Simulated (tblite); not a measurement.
# Run report: C₄H₁₃BO₂Si, geometry relaxation (part 1 of 4)

The run: geometry relaxation of C₄H₁₃BO₂Si. Method and program: GFN2-xTB geometry optimisation, gas phase (tblite 0.8.0).

It belongs to a series of runs on one base structure; here: H on C replaced by OSiH3.

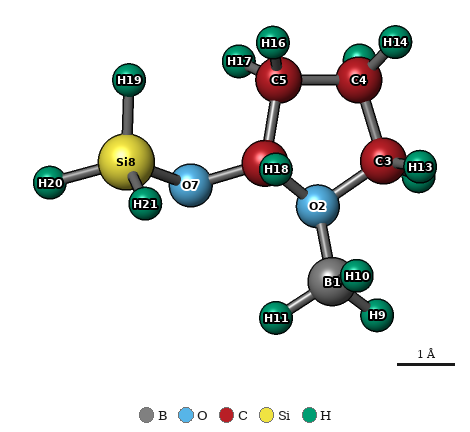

*The input geometry (ball-and-stick view, seen at a tilt; atoms are numbered from 1 in the order of the input).*

Bond lengths as drawn: B–H 1.18 to 1.20 Å, B–O 1.49 Å, C–C 1.50 to 1.54 Å, C–H 1.11 to 1.13 Å, C–O 1.41 to 1.42 Å, H–Si 1.47 Å and O–Si 1.74 Å.

### Key numbers

```json
{"quantity": "outcome", "value": "converged"}
{"quantity": "total energy", "value": "−717.3728 eV"}
{"quantity": "hardware", "value": "1 CPU thread, shared host"}
{"quantity": "wall time", "value": "1.5 s"}
{"quantity": "peak memory", "value": "0.18 GiB"}
```

### Input
```
{"job": {"kind": "relax", "xc": "GFN2-xTB", "basis": "xTB"}, "charge": 0, "multiplicity": 1}
B     -0.748000     0.573800    -2.068000
O     -0.698800    -0.337300    -0.888800
C     -1.872000    -0.265300    -0.105100
C     -1.528900    -0.738200     1.277900
C     -0.029500    -0.569700     1.374600
C      0.352300     0.015000     0.004200
O      1.563600    -0.561600    -0.459800
Si     2.942500     0.282600     0.193900
H     -1.649100     0.247400    -2.781300
H     -0.920100     1.715300    -1.739000
H      0.250600     0.492300    -2.697900
H     -2.671200    -0.917500    -0.546900
H     -2.287700     0.780900    -0.014500
H     -2.046800    -0.146900     2.061000
H     -1.799500    -1.810500     1.404600
H      0.248100     0.125600     2.203800
H      0.463000    -1.550000     1.535700
H      0.423200     1.127300     0.121100
H      2.896500     0.256400     1.665700
H      4.173200    -0.379700    -0.262000
H      2.929700     1.677000    -0.279800
```

The first line tells a small driver script what to run in tblite; the rest is the geometry in Å.

Launch command:
```bash
OMP_NUM_THREADS=1 python <driver script> task.json out
```

### Log
```
step      E/eV     max force
  0    -716.45817    2.551
  1    -716.76669    1.596
  2    -716.91206    0.663
  3    -716.95597    0.620
  4    -716.99047    0.431
  5    -717.00641    0.393
  6    -717.02486    0.324
  7    -717.03881    0.293
  8    -717.05267    0.290
  9    -717.06542    0.283
 10    -717.07753    0.271
 11    -717.08772    0.256
 12    -717.09701    0.184
 13    -717.10596    0.164
 14    -717.11458    0.213
 15    -717.12193    0.213
 16    -717.12710    0.146
 17    -717.13114    0.146
 18    -717.13503    0.150
 19    -717.13860    0.176
 20    -717.14245    0.167
 21    -717.14740    0.166
 22    -717.15322    0.163
 23    -717.15837    0.186
 24    -717.16178    0.119
 25    -717.16408    0.093
 26    -717.16624    0.103
 27    -717.16825    0.096
 28    -717.16967    0.072
 29    -717.17058    0.053
 30    -717.17132    0.063
 31    -717.17206    0.078
 32    -717.17267    0.060
 33    -717.17306    0.039
 34    -717.17334    0.035
 35    -717.17366    0.041
 36    -717.17403    0.044
 37    -717.17439    0.044
 38    -717.17467    0.037
 39    -717.17491    0.043
 40    -717.17517    0.051
 41    -717.17557    0.051
 42    -717.17619    0.075
 43    -717.17705    0.087
 44    -717.17805    0.075
 45    -717.17901    0.070
 46    -717.17990    0.066
 47    -717.18091    0.082
 48    -717.18227    0.084
 49    -717.18372    0.082
 50    -717.18482    0.079
 51    -717.18565    0.080
 52    -717.18660    0.075
 53    -717.18755    0.080
 54    -717.18855    0.075
 55    -717.18923    0.061
 56    -717.18968    0.042
 57    -717.19007    0.063
 58    -717.19070    0.073
 59    -717.19139    0.062
 60    -717.19199    0.050
 61    -717.19239    0.058
 62    -717.19274    0.046
 63    -717.19309    0.052
 64    -717.19357    0.051
 65    -717.19392    0.046
 66    -717.19433    0.043
 67    -717.19483    0.046
 68    -717.19551    0.061
 69    -717.19637    0.084
 70    -717.19150    0.292
 71    -717.19741    0.069
 72    -717.19803    0.058
 73    -717.19668    0.434
 74    -717.20026    0.072
 75    -717.20132    0.100
 76    -717.19732    0.539
 77    -717.20454    0.104
 78    -717.20633    0.113
 79    -717.20215    0.533
 80    -717.21038    0.070
 81    -717.21199    0.085
 82    -717.21294    0.304
 83    -717.21530    0.091
 84    -717.21640    0.076
 85    -717.22047    0.129
 86    -717.22264    0.091
 87    -717.22427    0.097
 88    -717.22577    0.093
 89    -717.22717    0.092
 90    -717.22883    0.106
 91    -717.23051    0.093
 92    -717.23174    0.062
 93    -717.23263    0.095
 94    -717.23334    0.067
 95    -717.23428    0.082
 96    -717.23544    0.065
 97    -717.23643    0.053
 98    -717.23723    0.057
 99    -717.23796    0.064
100    -717.23883    0.074
101    -717.23989    0.067
102    -717.24122    0.079
103    -717.24297    0.089
104    -717.24533    0.129
105    -717.24826    0.178
106    -717.25091    0.155
107    -717.25329    0.140
108    -717.25516    0.110
109    -717.25744    0.079
110    -717.25864    0.085
111    -717.26032    0.096
112    -717.26132    0.078
113    -717.26236    0.064
114    -717.26337    0.075
115    -717.26432    0.086
116    -717.26541    0.076
117    -717.26632    0.068
118    -717.26740    0.073
119    -717.26815    0.064
120    -717.26900    0.059
121    -717.26960    0.048
122    -717.27018    0.046
123    -717.27078    0.050
124    -717.27156    0.063
125    -717.27252    0.082
126    -717.27362    0.090
127    -717.27470    0.072
128    -717.27568    0.057
129    -717.27664    0.069
130    -717.27764    0.114
131    -717.27913    0.091
132    -717.28224    0.095
133    -717.28513    0.134
134    -717.28849    0.123
135    -717.29195    0.120
136    -717.29517    0.099
137    -717.29735    0.142
138    -717.29910    0.086
139    -717.29570    0.278
140    -717.30187    0.093
141    -717.30292    0.077
142    -717.30503    0.078
143    -717.30768    0.152
144    -717.31043    0.113
145    -717.31229    0.068
146    -717.31450    0.064
147    -717.31558    0.071
148    -717.31738    0.065
149    -717.31866    0.080
150    -717.31963    0.095
151    -717.32057    0.094
152    -717.32167    0.075
153    -717.32297    0.070
154    -717.32435    0.084
155    -717.32577    0.085
156    -717.32685    0.111
157    -717.32801    0.070
158    -717.32902    0.064
159    -717.33040    0.097
160    -717.33172    0.106
161    -717.33372    0.103
162    -717.33570    0.118
163    -717.33788    0.137
164    -717.34024    0.180
165    -717.34247    0.204
166    -717.34533    0.137
167    -717.34782    0.089
168    -717.34973    0.110
169    -717.35198    0.118
170    -717.35393    0.108
171    -717.35520    0.108
172    -717.35668    0.087
173    -717.35752    0.065
174    -717.35837    0.056
175    -717.35896    0.052
176    -717.35959    0.049
177    -717.36003    0.037
178    -717.36038    0.046
179    -717.36079    0.051
180    -717.36144    0.061
181    -717.36217    0.053
182    -717.36273    0.050
183    -717.36326    0.045
184    -717.36372    0.071
185    -717.36423    0.065
186    -717.36473    0.044
187    -717.36510    0.038
188    -717.36535    0.045
189    -717.36564    0.049
190    -717.36606    0.049
191    -717.36656    0.045
192    -717.36701    0.040
193    -717.36743    0.047
194    -717.36784    0.043
195    -717.36832    0.040
196    -717.36873    0.036
197    -717.36905    0.038
198    -717.36929    0.038
199    -717.36955    0.033
200    -717.36978    0.027
201    -717.36993    0.027
202    -717.37003    0.022
203    -717.37013    0.022
204    -717.37021    0.017
205    -717.37029    0.020
206    -717.37037    0.022
207    -717.37047    0.027
208    -717.37058    0.020
209    -717.37070    0.021
210    -717.37083    0.020
211    -717.37099    0.033
212    -717.37116    0.037
213    -717.37136    0.032
214    -717.37159    0.034
215    -717.37183    0.031
216    -717.37207    0.032
217    -717.37224    0.026
218    -717.37234    0.022
219    -717.37242    0.020
220    -717.37250    0.016
221    -717.37258    0.019
222    -717.37265    0.015
223    -717.37270    0.012
224    -717.37273    0.011
225    -717.37275    0.009
```

### Trajectory as extended XYZ (Å, eV, eV/Å), 39 of the 226 frames kept, from step=0 to step=225
```
21
Properties=species:S:1:pos:R:3:forces:R:3 step=0 energy=-716.45817
B    -0.7480    0.5738   -2.0680   -0.2290   1.1030  -2.1130
O    -0.6988   -0.3373   -0.8888    0.1570  -0.1690   1.5550
C    -1.8720   -0.2653   -0.1051   -1.8190   0.2150  -0.3080
C    -1.5289   -0.7382    1.2779   -0.5720  -0.8720   1.2860
C    -0.0295   -0.5697    1.3746    0.5300   0.0260   0.6660
C     0.3523    0.0150    0.0042    1.3070  -0.6560   0.0940
O     1.5636   -0.5616   -0.4598    0.5520   2.0650   1.3920
Si    2.9425    0.2826    0.1939   -0.5820  -0.7110  -0.9060
H    -1.6491    0.2474   -2.7813   -0.2030  -0.2500   0.2020
H    -0.9201    1.7153   -1.7390    0.0010   0.1100   0.3470
H     0.2506    0.4923   -2.6979    0.3640  -0.1670   0.1540
H    -2.6712   -0.9175   -0.5469    0.6960   0.6320  -0.0390
H    -2.2877    0.7809   -0.0145    0.5260  -0.6750  -0.5610
H    -2.0468   -0.1469    2.0610    0.1300  -0.4340  -0.4630
H    -1.7995   -1.8105    1.4046    0.0580   0.6500   0.0530
H     0.2481    0.1256    2.2038   -0.0090  -0.5830  -0.6570
H     0.4630   -1.5500    1.5357   -0.0620   0.6310  -0.1330
H     0.4232    1.1273    0.1211   -0.0490  -0.5600  -0.4960
H     2.8965    0.2564    1.6657   -0.1230  -0.0330  -0.1190
H     4.1732   -0.3797   -0.2620   -0.5310  -0.1070  -0.0420
H     2.9297    1.6770   -0.2798   -0.1410  -0.2140   0.0860
21
Properties=species:S:1:pos:R:3:forces:R:3 step=6 energy=-717.02486
B    -0.7538    0.6462   -2.1891    0.0170  -0.1530   0.1190
O    -0.6838   -0.3500   -0.8409    0.0490   0.0080   0.0060
C    -1.8907   -0.2729   -0.0854   -0.0760   0.0120  -0.0880
C    -1.5476   -0.7647    1.3237   -0.0420  -0.0260  -0.0160
C    -0.0325   -0.5805    1.4079    0.0600   0.0550   0.0120
C     0.3675    0.0117    0.0483    0.1550   0.0540  -0.0600
O     1.5930   -0.4504   -0.3806    0.0180   0.0110   0.0760
Si    2.9519    0.2907    0.1788   -0.1310  -0.1020  -0.1740
H    -1.6924    0.2148   -2.7823    0.1660   0.0940   0.0330
H    -0.9202    1.7382   -1.7181    0.0220  -0.0720  -0.1570
H     0.3035    0.4783   -2.6996   -0.1390   0.0690  -0.0300
H    -2.6396   -0.8861   -0.5897    0.0830  -0.0160  -0.0430
H    -2.2546    0.7645   -0.0723    0.1160  -0.0560   0.0100
H    -2.0697   -0.1762    2.0773   -0.0260  -0.0960  -0.0180
H    -1.8160   -1.8147    1.4372   -0.0250   0.0470   0.0620
H     0.2708    0.1006    2.1988   -0.0090  -0.0550   0.1040
H     0.4877   -1.5303    1.5367   -0.0140   0.0380   0.0000
H     0.4068    1.1099    0.0856   -0.1680   0.1310   0.1240
H     2.8877    0.2542    1.6354    0.0680   0.0370   0.2390
H     4.1071   -0.4365   -0.3002   -0.1750  -0.2110  -0.1730
H     2.9159    1.6700   -0.2718    0.0490   0.2330  -0.0260
21
Properties=species:S:1:pos:R:3:forces:R:3 step=12 energy=-717.09701
B    -0.7386    0.6245   -2.1771    0.0240   0.0030  -0.0630
O    -0.6555   -0.3522   -0.8254   -0.0170  -0.0110  -0.1230
C    -1.8745   -0.2876   -0.0926    0.0140   0.0410  -0.1070
C    -1.5496   -0.7740    1.3240   -0.0740  -0.0320   0.0290
C    -0.0357   -0.5703    1.4243   -0.0280  -0.0620   0.1020
C     0.3666    0.0445    0.0785   -0.0880   0.0090  -0.0600
O     1.5862   -0.4043   -0.3464   -0.0590   0.0840  -0.0170
Si    2.9579    0.3151    0.1720    0.0100   0.0150   0.0680
H    -1.6673    0.2165   -2.7822   -0.0530  -0.1300   0.0030
H    -0.9115    1.7285   -1.7633    0.0020   0.0740   0.1130
H     0.2954    0.4904   -2.7234    0.1190  -0.0780  -0.0080
H    -2.6037   -0.8915   -0.6350    0.0190  -0.0120   0.0890
H    -2.2084    0.7566   -0.0886   -0.1040  -0.0130   0.0800
H    -2.0940   -0.2093    2.0762   -0.0170   0.1680  -0.0150
H    -1.8258   -1.8163    1.4653    0.0840  -0.1160  -0.1160
H     0.2693    0.0736    2.2436   -0.0780   0.0870   0.0710
H     0.4934   -1.5139    1.5333    0.0130  -0.1270  -0.0290
H     0.3449    1.1448    0.1241    0.0660   0.0840   0.0910
H     2.9277    0.2761    1.6488    0.1380   0.0550  -0.0980
H     3.9753   -0.5486   -0.3948   -0.0830   0.0070  -0.0480
H     2.9388    1.7144   -0.2617    0.1110  -0.0490   0.0370
21
Properties=species:S:1:pos:R:3:forces:R:3 step=18 energy=-717.13503
B    -0.7224    0.6200   -2.1912    0.0080  -0.0180   0.0620
O    -0.6475   -0.3355   -0.8217   -0.0420   0.0380   0.0830
C    -1.8711   -0.2916   -0.1013   -0.0330  -0.0040   0.0370
C    -1.5590   -0.7835    1.3187    0.0240   0.0090  -0.0310
C    -0.0465   -0.5742    1.4404   -0.0500   0.0160  -0.0270
C     0.3505    0.0751    0.1018   -0.0360   0.0100   0.0580
O     1.5678   -0.3479   -0.3318    0.0290   0.0220   0.0170
Si    2.9630    0.3246    0.1654    0.1130   0.0780   0.0600
H    -1.6528    0.1770   -2.7753    0.0110  -0.0030  -0.0110
H    -0.9000    1.7233   -1.7631    0.0070   0.0010  -0.0570
H     0.3176    0.4706   -2.7317    0.0030  -0.0160   0.0440
H    -2.5904   -0.9080   -0.6367   -0.0350  -0.0050  -0.0320
H    -2.2236    0.7456   -0.0734   -0.0910   0.0050  -0.0460
H    -2.1101   -0.1925    2.0500   -0.0110  -0.1350   0.0010
H    -1.8095   -1.8369    1.4381   -0.0710   0.0580   0.0240
H     0.2305    0.0660    2.2771    0.0060  -0.0610  -0.0390
H     0.4857   -1.5240    1.5252   -0.0210   0.0830   0.0160
H     0.3182    1.1771    0.1819   -0.0150  -0.0190  -0.0090
H     3.0146    0.3085    1.6425    0.0580  -0.0270  -0.1200
H     3.8688   -0.6076   -0.4707    0.0700   0.0270  -0.0200
H     3.0073    1.7307   -0.2447    0.0760  -0.0580  -0.0090
21
Properties=species:S:1:pos:R:3:forces:R:3 step=24 energy=-717.16178
B    -0.7083    0.6025   -2.1770   -0.0050   0.0480  -0.0390
O    -0.6589   -0.3000   -0.8018    0.0300  -0.0080   0.0430
C    -1.8985   -0.2875   -0.1054    0.0200  -0.0350   0.0340
C    -1.5828   -0.7938    1.3077   -0.0300  -0.0040   0.0690
C    -0.0737   -0.5716    1.4477    0.0030   0.0060   0.0370
C     0.3343    0.1132    0.1331   -0.0020   0.0180   0.0420
O     1.5665   -0.2794   -0.2951   -0.0590  -0.0100   0.0010
Si    3.0091    0.3374    0.1450   -0.0750  -0.0360  -0.0850
H    -1.6278    0.1396   -2.7694    0.0330   0.0410   0.0030
H    -0.8871    1.7244   -1.7953   -0.0200  -0.0160  -0.0590
H     0.3408    0.4367   -2.6992   -0.0140  -0.0080   0.0430
H    -2.5964   -0.9236   -0.6506    0.0610  -0.0090  -0.0430
H    -2.3033    0.7337   -0.0841    0.0780  -0.0320  -0.0040
H    -2.1453   -0.2377    2.0523   -0.0450   0.0640   0.0520
H    -1.8380   -1.8456    1.4195    0.0270  -0.0450  -0.0520
H     0.1974    0.0438    2.3019   -0.0440   0.0430   0.0310
H     0.4735   -1.5111    1.5251   -0.0320  -0.0340  -0.0470
H     0.2870    1.2121    0.2314   -0.0330   0.0140  -0.0140
H     3.1364    0.3141    1.6071    0.0250  -0.0620   0.0540
H     3.8397   -0.6294   -0.5444    0.0550   0.0430   0.0000
H     3.1267    1.7390   -0.2489    0.0270   0.0220  -0.0680
21
Properties=species:S:1:pos:R:3:forces:R:3 step=30 energy=-717.17132
B    -0.7025    0.6037   -2.1770    0.0030  -0.0100   0.0030
O    -0.6583   -0.2911   -0.7849    0.0200   0.0000  -0.0600
C    -1.9021   -0.2940   -0.0999    0.0090   0.0210  -0.0440
C    -1.5970   -0.7979    1.3166   -0.0130  -0.0030  -0.0280
C    -0.0889   -0.5668    1.4620    0.0070   0.0150   0.0010
C     0.3231    0.1308    0.1547    0.0200   0.0070  -0.0230
O     1.5553   -0.2578   -0.2787    0.0130   0.0250   0.0460
Si    3.0150    0.3399    0.1295   -0.0010  -0.0310  -0.0420
H    -1.6148    0.1356   -2.7717    0.0030  -0.0110  -0.0100
H    -0.8896    1.7294   -1.8219    0.0000   0.0110   0.0150
H     0.3519    0.4234   -2.6780    0.0190   0.0120  -0.0020
H    -2.5791   -0.9342   -0.6659    0.0020  -0.0150   0.0210
H    -2.3098    0.7238   -0.0868   -0.0060   0.0190   0.0270
H    -2.1679   -0.2470    2.0617   -0.0170  -0.0060  -0.0150
H    -1.8416   -1.8544    1.4070    0.0090  -0.0170   0.0410
H     0.1743    0.0426    2.3225   -0.0100  -0.0040   0.0450
H     0.4571   -1.5086    1.5165    0.0000  -0.0010   0.0340
H     0.2655    1.2298    0.2485    0.0030   0.0040   0.0290
H     3.1831    0.2944    1.5896   -0.0140  -0.0270   0.0030
H     3.8444   -0.6222   -0.5721   -0.0140   0.0290  -0.0070
H     3.1729    1.7376   -0.2722   -0.0320  -0.0170  -0.0310
21
Properties=species:S:1:pos:R:3:forces:R:3 step=36 energy=-717.17403
B    -0.6961    0.6045   -2.1791    0.0140  -0.0120   0.0240
O    -0.6520   -0.2844   -0.7832   -0.0230  -0.0070   0.0290
C    -1.8990   -0.2955   -0.1046   -0.0170  -0.0090   0.0250
C    -1.6022   -0.8013    1.3142    0.0030  -0.0010   0.0050
C    -0.0958   -0.5627    1.4707   -0.0100  -0.0020   0.0100
C     0.3203    0.1410    0.1664   -0.0030  -0.0100   0.0030
O     1.5523   -0.2441   -0.2628    0.0050  -0.0360  -0.0200
Si    3.0211    0.3395    0.1196   -0.0010   0.0230   0.0370
H    -1.6035    0.1297   -2.7754    0.0010  -0.0130  -0.0090
H    -0.8890    1.7297   -1.8284   -0.0040   0.0280   0.0150
H     0.3614    0.4259   -2.6731    0.0300   0.0140  -0.0140
H    -2.5717   -0.9403   -0.6701    0.0010   0.0120  -0.0100
H    -2.3104    0.7217   -0.0834   -0.0050  -0.0190  -0.0120
H    -2.1838   -0.2524    2.0532    0.0050  -0.0050  -0.0170
H    -1.8387   -1.8600    1.4131   -0.0070   0.0160  -0.0170
H     0.1582    0.0385    2.3408   -0.0100   0.0140  -0.0090
H     0.4517   -1.5040    1.5263    0.0040   0.0100   0.0130
H     0.2559    1.2391    0.2657    0.0120   0.0080   0.0100
H     3.1992    0.2792    1.5798    0.0080   0.0040  -0.0330
H     3.8354   -0.6209   -0.5971    0.0120  -0.0120  -0.0260
H     3.1778    1.7336   -0.2928   -0.0160  -0.0010  -0.0030
```

Hardware used: one thread of Intel Xeon 6975P-C. The machine was shared with other jobs.
